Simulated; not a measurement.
# Simulated scanning tunnelling microscopy of Cu(211)

Constant-current images of Cu(211), simulated with r²SCAN, 24 × 10 k-points in the plane, at a sample bias of −0.3 V and +0.3 V. Heights count from the topmost atom.

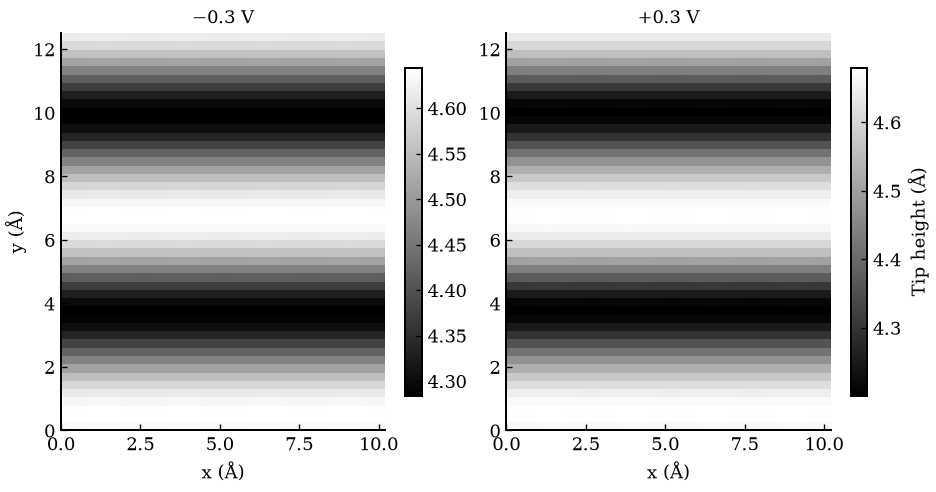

At −0.3 V, where electrons tunnel out of filled states of the sample, the tip stands highest along rows of Cu atoms, the edges of this face's steps, and its height varies by 0.36 Å. At +0.3 V, where electrons tunnel into empty states of the sample, the tip stands highest along rows of Cu atoms, the edges of this face's steps, and its height varies by 0.48 Å. Both polarities show the maximum at the same kind of site. The images rest on the density of states at the tip's centre (Tersoff–Hamann), without a real tip's shape or forces.

Run time: 12 min on 4 threads of Arm Neoverse V1, shared host (SCF and DOS, r2SCAN, Cu, 13 atoms, k-mesh 24×10×1, cutoff 500 eV).
